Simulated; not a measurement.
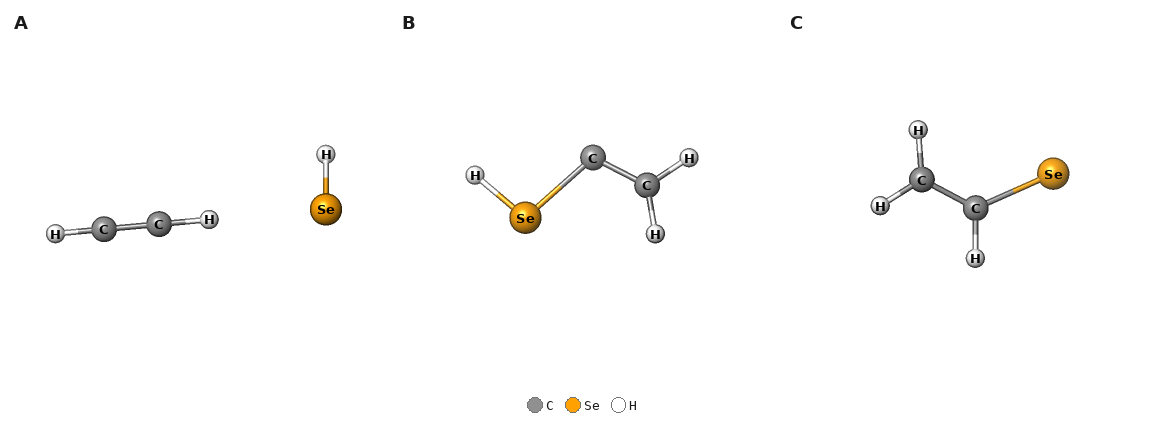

3 stationary structures of one formula. The species has charge −1 and is a spin singlet. Geometries: PBE0-D4/def2-TZVPD. Electronic energies: RHF-CCSD(T) (frozen core)/def2-TZVPPD, without zero-point energy. No frequency run is at hand to confirm each as a minimum.

### Which is lowest in energy, and by how much?

C is lowest (Cs); A lies 123.0 kJ/mol above it, B lies 201.0 kJ/mol above it (Cs).

Time and hardware: 3 timed runs behind this (CCSD(T)/def2-TZVPPD; inputs of 6 atoms) took 40 to 42 s of wall time each, on 2 threads of AMD EPYC 9B14. The hosts were shared, so the times are rough. The program was a development build.
